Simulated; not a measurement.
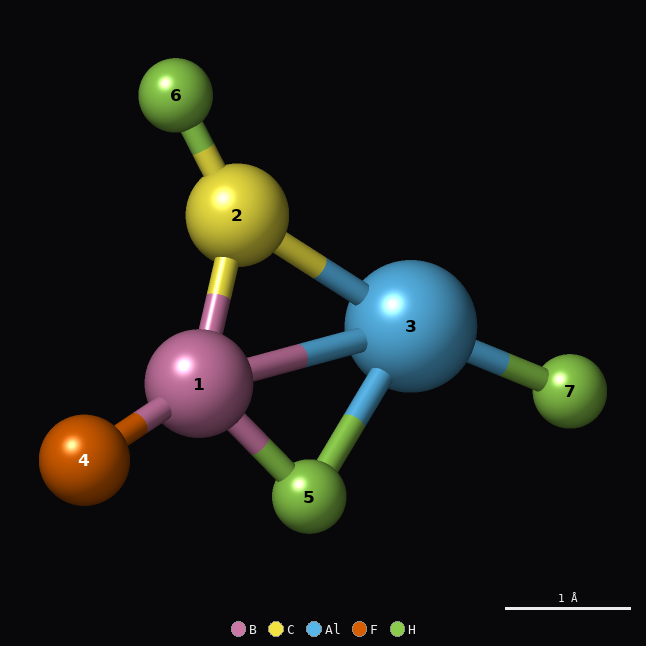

Computed geometry: PBE-D4/def2-SVP optimisation. No frequency run is at hand to confirm it as a minimum.

**Which bond is the longest?**

B1–Al3, 2.174 Å.

**What is the dihedral angle C2–B1–H5–Al3?**

0° in size, that is syn (eclipsed).

Run time: the calculation behind this (7 atoms in its input) took 21 s (wall time) on 2 threads of Arm Neoverse V2. The host was shared, and the program was a development build.
